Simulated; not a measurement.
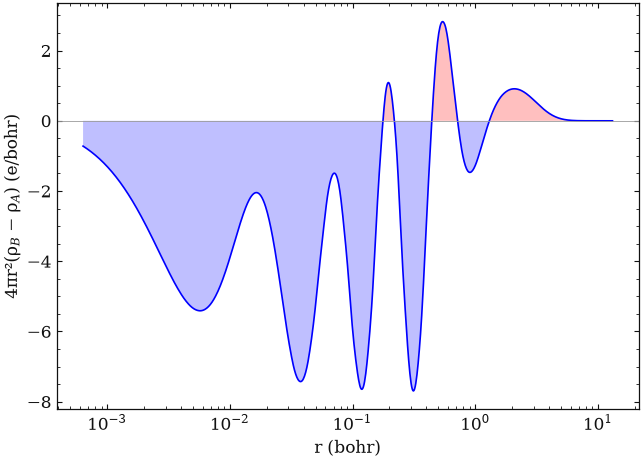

Two nuclei with the same 79 electrons, [Xe] 4f14 5d10 6s1 (high spin), were computed: Au; Tl²⁺. Level of theory: scalar-relativistic Kohn-Sham, LB94 model potential, spin-polarised, spherical densities, finite nucleus. Computed with the in-house radial solver.

The plot shows the radial density of run B less that of run A; on the logarithmic r axis, areas aren't charges.

Assign A and B and describe the change of the density.

A is Tl²⁺; B is Au. B holds 2.3 electrons more than A where the difference is positive (most at r = 0.54 bohr) and 2.3 electrons fewer where it is negative (most at r = 0.31 bohr), with no net change. The larger nuclear charge draws every shell in.

Of two timed runs behind this, the shorter needed 7.4 s of wall time and the longer 11 s, on one thread (processor not recorded).
